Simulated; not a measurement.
**C₆H₁₄O (SMILES CCCOCCC): density, localisation and related maps**

```xyz
21

C    -0.6411   -3.3873   -0.2715
C    -0.3511   -1.9428   -0.6409
C     0.6820   -1.3274    0.2867
O     1.0709   -0.0230   -0.0638
C     0.1182    0.9652    0.2350
C     0.7204    2.3247   -0.0314
C    -0.2566    3.4496    0.2613
H    -1.0320   -3.4659    0.7470
H     0.2641   -3.9989   -0.3246
H    -1.3793   -3.8301   -0.9429
H    -1.2781   -1.3622   -0.6076
H     0.0245   -1.8791   -1.6670
H     1.5964   -1.9282    0.2614
H     0.3092   -1.3436    1.3239
H    -0.1867    0.8846    1.2917
H    -0.7900    0.8374   -0.3729
H     1.6226    2.4327    0.5781
H     1.0430    2.3626   -1.0764
H    -1.1549    3.3680   -0.3571
H     0.1925    4.4246    0.0631
H    -0.5743    3.4391    1.3078
```

Geometry: PBE0-D4/def2-TZVP.

Method: RKS PBE0-D4/def2-TZVPP.

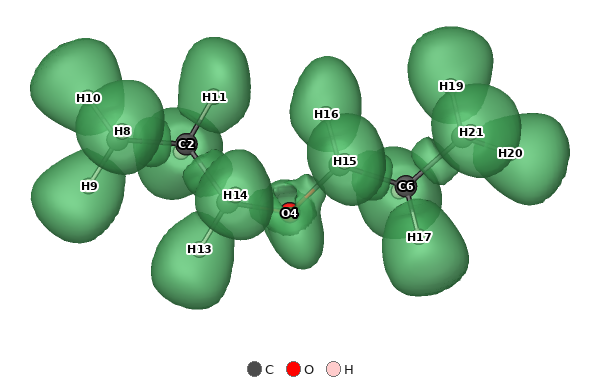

Figure 1. Isosurface of the ELF at 0.75 (green), seen across its widest extent. Only the valence region is drawn (cores and ρ < 0.01 e/Å³ removed).

Where are the electrons localised?

Answer. The ELF exceeds this value in four regions between bonded C–C atoms (shared pairs), 14 regions around hydrogen nuclei and one region on O in which the atom's valence shell and bonds are merged.


C–O (1.40 Å): the ELF peaks at about 0.90 between the atoms: a shared but strongly polarised pair. C–C (1.51 Å): the ELF peaks at about 0.95 between the atoms, as expected for a covalent bond.

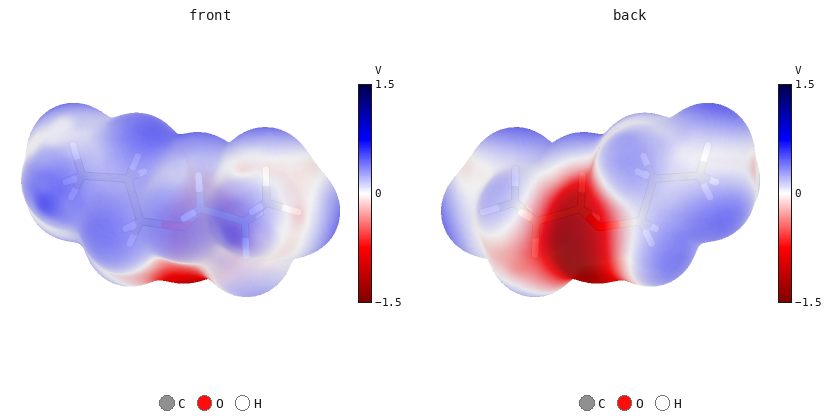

Figure 2. The electrostatic potential painted on the density surface at 0.001 e/bohr³, seen from the front and from behind; red is negative and blue positive.

Which sites attract a positive test charge, and which a negative one?

Answer. A positive charge is drawn to the negative regions and a negative charge to the positive ones. The most negative region (about −1.3 V) lies over O4, the most positive (about +0.5 V) over the H atoms. O4 is a likely acceptor of a hydrogen bond.

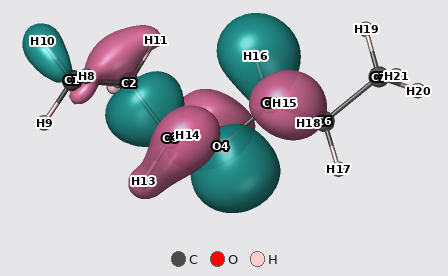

Figure 3. The HOMO at ±0.08 Å⁻³ᐟ² (teal and pink are the two phases), seen at a tilt.

Where does this orbital lie, and at what energy?

Answer. Its weight (Hirshfeld) is mainly on O4 (about 55 %), C5 (about 10 %), C3 (about 10 %), C2 (about 5 %) and H16 (about 5 %). Its energy is −7.21 eV.

Timing: the PBE0-D4/def2-TZVPP single point behind this (21 atoms in its input) took 3.9 s (wall time) on one NVIDIA H100 GPU, with 2 threads of AMD EPYC 7R13. The command was `dft run in.yaml --threads 2 --pin off --events-out ev --progress --plain --max-ram 32768MiB --backend cuda --devices 0, --max-vram 18GiB`. The host and GPU were shared, and the program was a development build.
